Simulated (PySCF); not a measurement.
**Run report: BSiH₂ClO₃, EPR calculation**

- system: BSiH₂ClO₃, multiplicity 3
- method: UKS B3LYP, IGLO-III on B Cl O Si, pcH-1 on H, non-relativistic, mean-field spin-orbit, GIAO (PySCF 2.14.0)

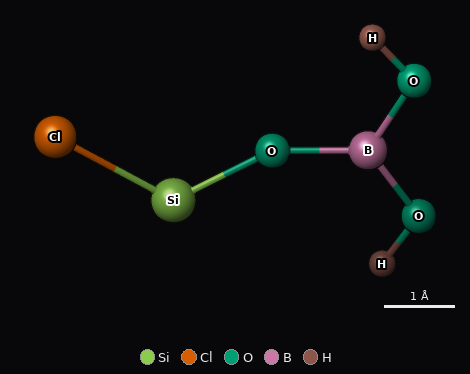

**Figure 1.** The structure (ball-and-stick view, seen at an oblique angle).

## Input file
```
{"job": {"kind": "epr"}, "charge": 0, "multiplicity": 3}
Si    -0.401739    -2.034106    -0.592512
Cl     0.954861    -3.584218    -0.426792
O      0.098246    -0.584360     0.030281
B     -0.161546     0.751172     0.271088
O     -1.301416     1.373876    -0.122237
O      0.765256     1.484416     0.934482
H     -1.914373     0.807478    -0.595064
H      1.531593     0.955224     1.172900
```

The first line tells a small driver script what to run in PySCF; the rest is the geometry in Å.

Run on 1 CPU thread, shared host.

Command:
```bash
OMP_NUM_THREADS=1 python <driver script> task.json out
```

## What the program printed
```
UKS, coarse grid
  cycle   1  E = -1001.45571760  |g| = 8.73e-01
  cycle   2  E = -1000.58636705  |g| = 1.66e+00
  cycle   3  E = -1001.70243481  |g| = 1.95e-01
  cycle   4  E = -1001.71642533  |g| = 1.27e-01
  cycle   5  E = -1001.72167020  |g| = 3.31e-02
  cycle   6  E = -1001.72206767  |g| = 9.51e-03
  cycle   7  E = -1001.72209657  |g| = 4.85e-03
  cycle   8  E = -1001.72210560  |g| = 1.60e-03
  cycle   9  E = -1001.72210724  |g| = 3.74e-04
UKS, final grid
  cycle   1  E = -1001.72212454  |g| = 4.77e-04
  cycle   2  E = -1001.72212442  |g| = 7.82e-04
  cycle   3  E = -1001.72212464  |g| = 9.19e-05
  cycle   4  E = -1001.72212464  |g| = 3.09e-05
  cycle   5  E = -1001.72212464  |g| = 1.52e-05
E = -1001.72212464 Eh   <S^2> = 2.0026 (exact 2.0000)
g shifts (ppm)      1          2          3
  rmc          -192       -192       -192
  gc             48         56         25
  oz_so       -4077        556       1551
  total       -4221        419       1384
hyperfine (MHz)  atom isotope    a_iso     a_fc   dipolar eigenvalues
    0  29Si    -805.57    -807.09    -83.85     10.56     73.29
    1  35Cl      19.13      18.55    -24.28     -2.31     26.60
    2   17O     -28.90     -28.82    -16.05      0.06     15.99
    3   11B      -2.20      -2.19     -1.51     -0.21      1.71
    4   17O       0.23       0.23     -0.03     -0.01      0.05
    5   17O      -0.18      -0.19     -1.79      0.31      1.48
    6    1H      -0.12      -0.11     -1.97     -1.75      3.72
    7    1H      -0.25      -0.25     -1.75     -0.47      2.23
zero-field splitting (cm-1)  D = -0.5578  E = -0.0661  (spin-spin -0.2095, spin-orbit -0.7026)
```

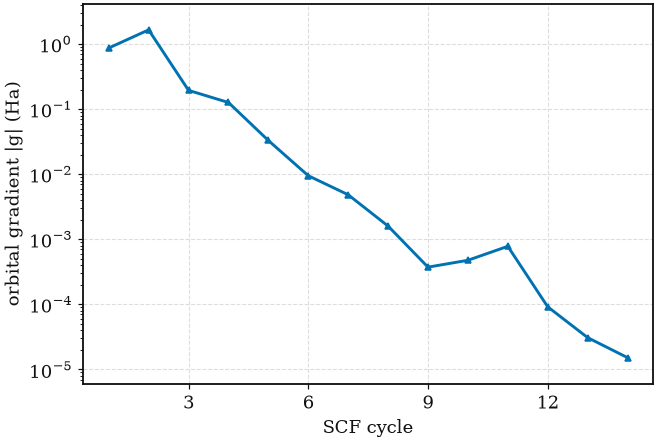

**Figure 2.** Convergence of the self-consistent field: orbital gradient |g| against the SCF cycle. All cycles printed in the log are drawn one after another.

## Summary

```tsv
quantity	value
outcome	converged
total energy	−1001.722125 hartree
⟨S²⟩	2.003
isotropic g	2.0015
wall time	79 s
peak memory	0.92 GiB
```

Hardware used: one thread of Arm Neoverse V1. The machine was shared with other jobs.
